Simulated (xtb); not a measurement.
Property calculation, with input and output: GaNH2F

- system: GaNH2F, multiplicity 2, SMILES [NH2][Ga][F]
- method: GFN2-xTB, ALPB solvent furane (xtb 6.7.1)

The geometry was optimised with GFN2-xTB.

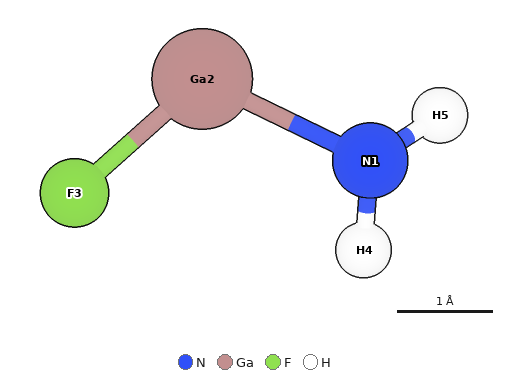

Figure 1. The input geometry (ball-and-stick view, seen on its broad side; atoms are numbered from 1 in the order of the input). Sticks mark near contacts. Bond lengths as drawn: F–Ga 1.81 Å, Ga–N 1.97 Å and H–N 1.02 Å.

### Input (geo.gen)
```
5 C
 N Ga F H
   1  1     -0.19559700      0.64342600     -0.52921500
   2  2      0.70979500     -0.15313300      1.02714800
   3  3      1.11467400     -1.89659800      0.75199200
   4  4     -0.75213500     -0.07620200     -0.98697500
   5  4     -0.82673700      1.40880700     -0.30445000
```

### File .CHRG
```
0
```

### File .UHF
```
1
```

Launched with:
```bash
xtb geo.gen --alpb furane --gfn 2 --molden --fod > xtb.out
```

### The program's output
```
* xtb version 6.7.1
   ID    Z sym.   atoms
    1    7 N      1
    2   31 Ga     2
    3    9 F      3
    4    1 H      4, 5

           -------------------------------------------------
          |                Calculation Setup                |
           -------------------------------------------------

          program call               : xtb geo.gen --alpb furane --gfn 2 --molden --fod
          coordinate file            : geo.gen
          omp threads                :                     1

           -------------------------------------------------
          |                 G F N 2 - x T B                 |
           -------------------------------------------------

      * Hamiltonian:
        H0-scaling (s, p, d)           1.850000    2.230000    2.230000
        zeta-weighting                 0.500000
      * Dispersion:
        s8                             2.700000
        a1                             0.520000
        a2                             5.000000
        s9                             5.000000
      * Repulsion:
        kExp                           1.500000    1.000000
        rExp                           1.000000
      * Coulomb:
        alpha                          2.000000
        third order                    shell-resolved
        anisotropic                    true
        a3                             3.000000
        a5                             4.000000
        cn-shift                       1.200000
        cn-exp                         4.000000
        max-rad                        5.000000

      * Solvation model:               ALPB
        Solvent                        furane
        Parameter file                 internal GFN2-xTB/ALPB
        Dielectric constant                2.9400E+00
        Reference state                gsolv [1 M gas/solution]
        Free energy shift                  1.9866E-03 Eh       1.2466E+00 kcal/mol
        Temperature                        2.9815E+02 K
        Density                            9.3600E-01 kg/L
        Solvent mass                       6.8070E+01 g/mol
        Interaction kernel             P16
        Born radius scaling (c1)           1.2887E+00
        Born radii integrator          GBOBC
        Born offset                        0.0000E+00 a0       0.0000E+00 AA
        H-bond correction              true
        Ion screening                  false
        Surface tension                    1.0000E-05 Eh       1.5569E+01 dyn/cm
        Grid points                               230 per atom

          ...................................................
          :                      SETUP                      :
          :.................................................:
          :  # basis functions                  20          :
          :  # atomic orbitals                  19          :
          :  # shells                            9          :
          :  # electrons                        17          :
          :  max. iterations                   250          :
          :  Hamiltonian                  GFN2-xTB          :
          :  restarted?                      false          :
          :  GBSA solvation                   true          :
          :  PC potential                    false          :
          :  electronic temp.         5000.0000000     K    :
          :  accuracy                    1.0000000          :
          :  -> integral cutoff          0.2500000E+02      :
          :  -> integral neglect         0.1000000E-07      :
          :  -> SCF convergence          0.1000000E-05 Eh   :
          :  -> wf. convergence          0.1000000E-03 e    :
          :  Broyden damping             0.4000000          :
          :  net charge                          0          :
          :  unpaired electrons                  1          :
          ...................................................

 iter      E             dE          RMSdq      gap      omega  full diag
   1     -9.8931019 -0.989310E+01  0.102E+01    4.91       0.0  T
   2     -9.9460640 -0.529621E-01  0.797E+00    6.04       1.0  T
   3     -9.9673947 -0.213307E-01  0.456E+00    5.83       1.0  T
   4     -9.9675528 -0.158119E-03  0.606E-01    5.86       1.0  T
   5     -9.9681205 -0.567640E-03  0.241E-01    5.84       1.0  T
   6     -9.9681381 -0.176751E-04  0.731E-02    5.85       1.0  T
   7     -9.9681380  0.175249E-06  0.197E-02    5.85       2.3  T
   8     -9.9681382 -0.239662E-06  0.590E-03    5.85       7.6  T
   9     -9.9681383 -0.675551E-07  0.912E-04    5.85      49.1  T
  10     -9.9681383  0.175490E-09  0.342E-04    5.85     130.7  T

   *** convergence criteria satisfied after 10 iterations ***

         #    Occupation            Energy/Eh            Energy/eV
      -------------------------------------------------------------
         1        2.0000           -0.7732668             -21.0417
       ...           ...                  ...                  ...
         3        1.9998           -0.5302911             -14.4300
         4        1.9995           -0.5205876             -14.1659
         5        1.9916           -0.4743323             -12.9072
         6        1.9912           -0.4734781             -12.8840
         7        1.9877           -0.4681479             -12.7390
         8        1.8729           -0.4292641             -11.6809
         9        1.1562           -0.3721801             -10.1275 (HOMO)
        10        0.0011           -0.1570435              -4.2734 (LUMO)
        11        0.0000           -0.0885250              -2.4089
        12        0.0000           -0.0663634              -1.8058
        13                         -0.0009145              -0.0249
        14                          0.0336333               0.9152
       ...                                ...                  ...
        19                          0.8419536              22.9107
      -------------------------------------------------------------
                  HL-Gap            0.2151366 Eh            5.8542 eV
             Fermi-level           -0.3316183 Eh           -9.0238 eV

 SCC (total)                   0 d,  0 h,  0 min,  0.002 sec
 SCC setup                      ...        0 min,  0.000 sec (  6.045%)
 Dispersion                     ...        0 min,  0.000 sec (  0.943%)
 classical contributions        ...        0 min,  0.000 sec (  0.224%)
 integral evaluation            ...        0 min,  0.000 sec ( 17.346%)
 iterations                     ...        0 min,  0.001 sec ( 50.875%)
 molecular gradient             ...        0 min,  0.000 sec ( 21.953%)
 printout                       ...        0 min,  0.000 sec (  2.332%)

         :::::::::::::::::::::::::::::::::::::::::::::::::::::
         ::                     SUMMARY                     ::
         :::::::::::::::::::::::::::::::::::::::::::::::::::::
         :: total energy              -9.928551954349 Eh    ::
         :: total w/o Gsasa/hb        -9.922628980572 Eh    ::
         :: gradient norm              0.013554561163 Eh/a0 ::
         :: HOMO-LUMO gap              5.854165179350 eV    ::
         ::.................................................::
         :: SCC energy                -9.968138254996 Eh    ::
         :: -> isotropic ES            0.038103579324 Eh    ::
         :: -> anisotropic ES          0.001145810920 Eh    ::
         :: -> anisotropic XC          0.002441970904 Eh    ::
         :: -> dispersion             -0.001524901581 Eh    ::
         :: -> Gsolv                  -0.009448294872 Eh    ::
         ::    -> Gelec               -0.003525321094 Eh    ::
         ::    -> Gsasa               -0.007903023765 Eh    ::
         ::    -> Ghb                 -0.000006554934 Eh    ::
         ::    -> Gshift               0.001986604922 Eh    ::
         :: repulsion energy           0.039586300647 Eh    ::
         :: add. restraining           0.000000000000 Eh    ::
         :: total charge               0.000000000393 e     ::
         :::::::::::::::::::::::::::::::::::::::::::::::::::::

           -------------------------------------------------
          |                Property Printout                |
           -------------------------------------------------

    * Orbital Energies and Occupations

         #    Occupation            Energy/Eh            Energy/eV
      -------------------------------------------------------------
         1        2.0000           -0.7732668             -21.0417
         2        2.0000           -0.6085052             -16.5583
         3        1.9998           -0.5302911             -14.4300
         4        1.9995           -0.5205876             -14.1659
         5        1.9916           -0.4743323             -12.9072
         6        1.9912           -0.4734781             -12.8840
         7        1.9877           -0.4681479             -12.7390
         8        1.8729           -0.4292641             -11.6809
         9        1.1562           -0.3721801             -10.1275 (HOMO)
        10        0.0011           -0.1570435              -4.2734 (LUMO)
        11        0.0000           -0.0885250              -2.4089
        12        0.0000           -0.0663634              -1.8058
        13                         -0.0009145              -0.0249
        14                          0.0336333               0.9152
        15                          0.0512845               1.3955
        16                          0.0954653               2.5977
        17                          0.2292307               6.2377
        18                          0.4452865              12.1169
        19                          0.8419536              22.9107
      -------------------------------------------------------------
                  HL-Gap            0.2151366 Eh            5.8542 eV
             Fermi-level           -0.3316183 Eh           -9.0238 eV

     #   Z          covCN         q      C6AA      α(0)
     1   7 N        2.514    -0.368    29.545     8.072
     2  31 Ga       1.485     0.299   227.116    34.812
     3   9 F        0.690    -0.329    12.676     4.203
     4   1 H        0.860     0.199     1.114     1.653
     5   1 H        0.860     0.200     1.104     1.646

 Mol. C6AA /au·bohr⁶  :        650.103228
 Mol. C8AA /au·bohr⁸  :      41456.607659
 Mol. α(0) /au        :         50.386403

NFOD :     0.3170

 Loewdin FODpop      n(s)   n(p)   n(d)
     1N     0.1632   0.015  0.148  0.000
     2Ga    0.1015   0.052  0.035  0.014
     3F     0.0481   0.000  0.048  0.000
     4H     0.0023   0.002  0.000  0.000
     5H     0.0020   0.002  0.000  0.000

Wiberg/Mayer (AO) data.
largest (>0.10) Wiberg bond orders for each atom

 ---------------------------------------------------------------------------
     #   Z sym  total        # sym  WBO       # sym  WBO       # sym  WBO
 ---------------------------------------------------------------------------
     1   7 N    2.870 --     2 Ga   0.979     5 H    0.918     4 H    0.914
     2  31 Ga   2.089 --     3 F    1.033     1 N    0.979
     3   9 F    1.094 --     2 Ga   1.033
     4   1 H    0.957 --     1 N    0.914
     5   1 H    0.956 --     1 N    0.918
 ---------------------------------------------------------------------------

Topologies differ in total number of bonds
Writing topology from bond orders to xtbtopo.mol

MOs/occ written to file <molden.input>

molecular dipole:
                 x           y           z       tot (Debye)
 q only:       -0.752       1.151      -0.006
   full:       -0.906       1.225       0.209       3.908
molecular quadrupole (traceless):
                xx          xy          yy          xz          yz          zz
 q only:        1.154       2.614      -3.707       0.543       2.555       2.553
  q+dip:        1.436       2.404      -4.456       1.636       3.047       3.020
   full:        2.647       3.366      -5.604       0.967       3.410       2.956

 cube_pthr     :   0.050
 cube_step     :   0.400
 cube_boundoffset     :   3.000
 non-zero P (%):   0.952   nmat:       2
 Grid Boundaries (x y z) :
   5.1064285782351648        5.6622593924481492        4.9410284094516363
  -4.5623065070903293       -6.5840507885028785       -4.8651124418472591
 Total # of points       19375
 writing fod.cub
 N    (numint) :  0.162
cpu  time for cube

           -------------------------------------------------
          | TOTAL ENERGY               -9.928551954349 Eh   |
          | GRADIENT NORM               0.013554561163 Eh/α |
          | HOMO-LUMO GAP               5.854165179350 eV   |
           -------------------------------------------------

------------------------------------------------------------------------
------------------------------------------------------------------------
 total:
 *  cpu-time:     0 d,  0 h,  0 min,  0.025 sec
 * ratio c/w:     1.000 speedup
 SCF:
 *  cpu-time:     0 d,  0 h,  0 min,  0.002 sec
 * ratio c/w:     1.000 speedup
```

### File fod
```
0.16316184
    0.10148567
    0.04806702
    0.00226767
    0.00200171
```

### Standard error
```
normal termination of xtb
```

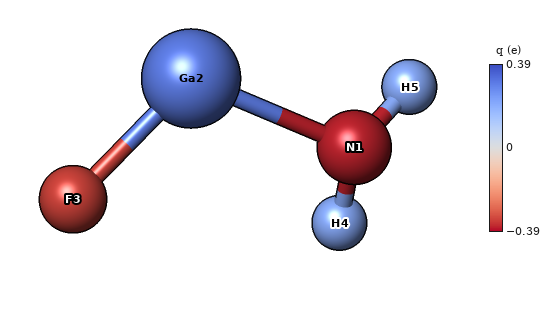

Figure 2. Mulliken charges, as the colour of each atom (ball-and-stick view, seen at a tilt; atoms are numbered from 1 in the order of the input). By element: N −0.37, Ga +0.30, F −0.33 and H +0.20 e.

### Key numbers

- outcome: converged
- electrons treated: 17
- total energy: −9.928552 hartree
- dispersion energy: −0.001525 hartree
- solvation energy: −0.009448 hartree
- basis functions: 20
- dipole moment: 3.91 D
- hardware: 1 thread of Intel Xeon (Sapphire Rapids), 128 GiB of memory available, shared host
- peak memory: 0.07 GiB
